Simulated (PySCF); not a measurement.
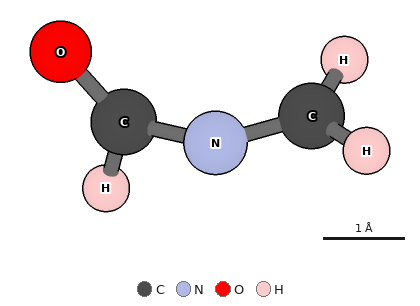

**Figure 1.** The structure as given in the input (ball-and-stick view, seen at a tilt).

**Run report: C$_{2}$H$_{3}$NO, excited-state calculation**

C$_{2}$H$_{3}$NO, SMILES C=NC=O, computed with TDDFT B3LYP/pcSseg-2, vertical, gas phase, core orbitals frozen in the response (PySCF 2.14.0).

The geometry comes from this level: GFN2-xTB. It belongs to a series of runs on one base structure; here: B3LYP/pcSseg-2; 3 states; conv 1e-07.

## Output
```
final grid: 60736 points
cycle   1  E = -207.9001450542  dE =  7.006e-01  |g| = 8.505e-01  |ddm| = 1.847e+00
cycle   2  E = -206.5987566276  dE =  1.301e+00  |g| = 2.487e+00  |ddm| = 2.399e+00
cycle   3  E = -208.0178773628  dE = -1.419e+00  |g| = 3.062e-01  |ddm| = 2.170e+00
cycle   4  E = -208.0324371506  dE = -1.456e-02  |g| = 2.049e-01  |ddm| = 3.168e-01
cycle   5  E = -208.0398729785  dE = -7.436e-03  |g| = 6.710e-02  |ddm| = 1.182e-01
cycle   6  E = -208.0408553390  dE = -9.824e-04  |g| = 2.132e-02  |ddm| = 4.271e-02
cycle   7  E = -208.0409490982  dE = -9.376e-05  |g| = 4.183e-03  |ddm| = 1.205e-02
cycle   8  E = -208.0409531186  dE = -4.020e-06  |g| = 1.017e-03  |ddm| = 4.123e-03
cycle   9  E = -208.0409533617  dE = -2.431e-07  |g| = 2.029e-04  |ddm| = 8.107e-04
cycle  10  E = -208.0409533707  dE = -8.977e-09  |g| = 3.443e-05  |ddm| = 1.925e-04
converged SCF energy = -208.0409533707

Static polarisability (au): isotropic 35.889, principal 25.348 29.553 52.767

Singlet excitations
state   eV       nm        f      main configurations
  1   4.2736    290.1   0.00056   H->L 0.91, H-1->L 0.09
  2   5.1166    242.3   0.00365   H-1->L 0.68, H->L+1 0.23
  3   5.2128    237.8   0.00797   H->L+1 0.59, H-1->L 0.22, H-1->L+1 0.12

Triplet excitations (Tamm-Dancoff, eV): 3.8280 4.5356
```

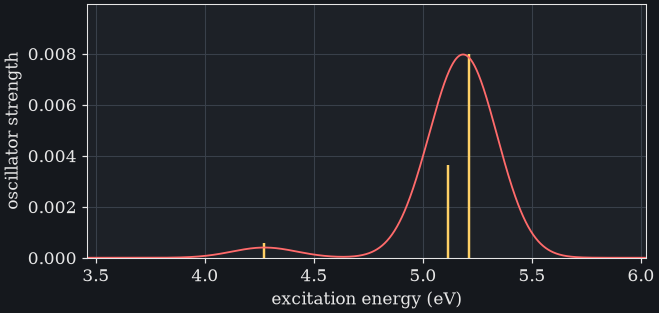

**Figure 2.** Computed excitations as sticks (degenerate states added up, dark ones marked on the axis), with a Gaussian envelope of 0.35 eV full width at half maximum, scaled to the tallest. Of the 3 states the lowest lies at 4.27 eV (f = 0.001); the strongest line is at 5.21 eV, or 238 nm (f = 0.008).

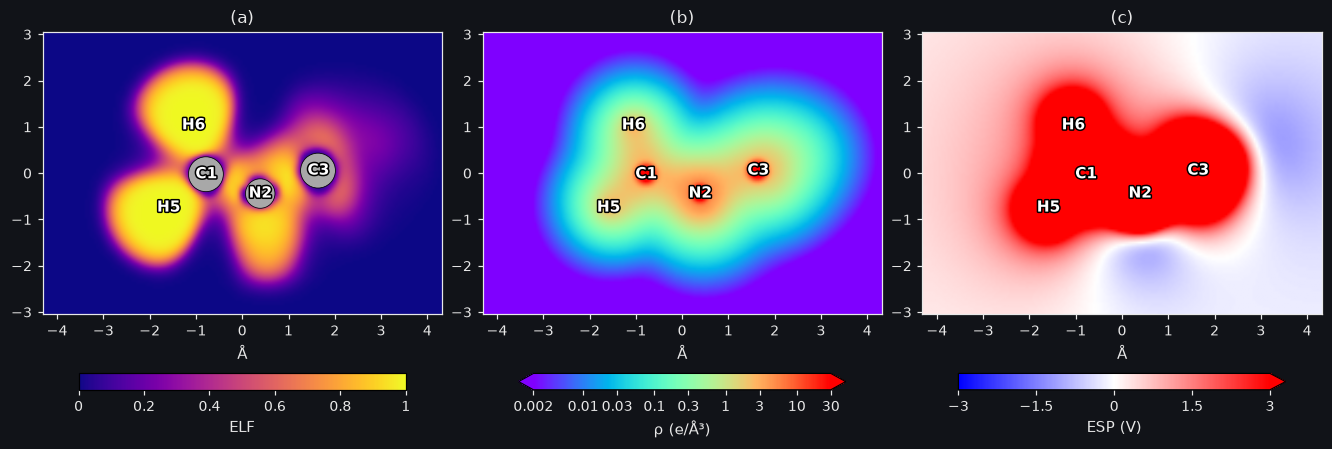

**Figure 3.** (a) electron localisation function; (b) total electron density; (c) molecular electrostatic potential on the plane of atoms N2, C1 and H6. Grey discs, where drawn, cover atomic cores. The section cuts through C, N and H sites. C–N (1.25 Å): ρ is about 3 e/Å³ halfway; the ELF peaks at about 0.90 between the atoms; a multiple bond by its length, whose ELF region spreads away from the axis.

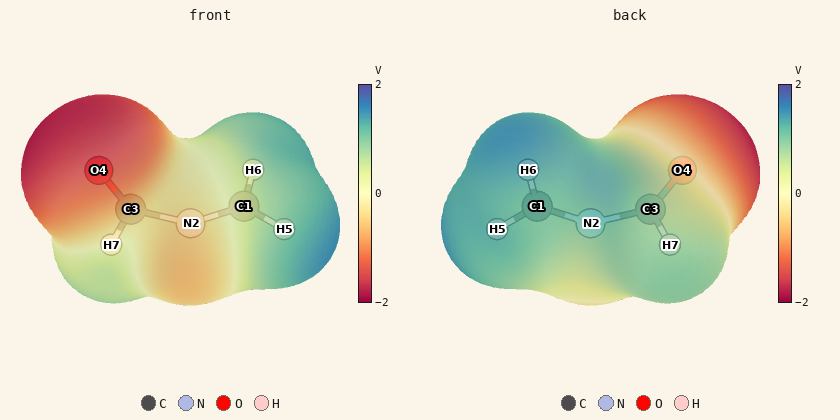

**Figure 4.** The electrostatic potential painted on the density surface at 0.002 e/bohr³, seen face on and from behind; the colour scale runs from red (negative) to blue (positive).

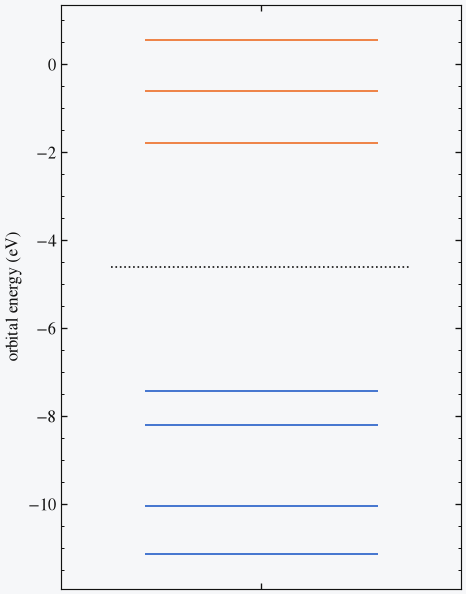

**Figure 5.** Orbital energies near the frontier; the dotted line parts filled from empty levels, and levels within 0.02 eV of each other stand side by side. Highest filled −7.42 eV, lowest empty −1.78 eV, 5.64 eV apart.

This output came from the following input.

## Input file
```
{"job": {"kind": "uv", "xc": "B3LYP", "basis": "pcSseg-2", "nstates": 3, "ntriplets": 2, "tda": false, "scf": {"conv": 1e-07}}, "charge": 0, "multiplicity": 1}
C      1.191193     0.178294     0.256054
N      0.101338    -0.411563     0.376211
C     -1.197125    -0.199265     0.106077
O     -2.007826     0.328558     0.818456
H      2.091049    -0.318102     0.598239
H      1.301619     1.168230    -0.186635
H     -1.476916    -0.741247    -0.824519
```

The first line tells a small driver script what to run in PySCF; the rest is the geometry in Å.

Launched with:
```bash
OMP_NUM_THREADS=1 python <driver script> task.json out
```

## Results in brief

- outcome: converged
- total energy: −208.040953 hartree
- HOMO: −7.42 eV
- LUMO: −1.78 eV
- dipole moment: 3.98 D
- mean polarisability: 35.89 a.u.
- lowest singlet excitation: 4.27 eV
- hardware: 1 CPU thread, shared host
- wall time: 11 s
- peak memory: 0.82 GiB

## Notes

Settings chosen away from the usual ones: B3LYP/pcSseg-2; 3 states; conv 1e-07.

Hardware: one thread of Arm Neoverse V1. The machine was shared with other jobs.
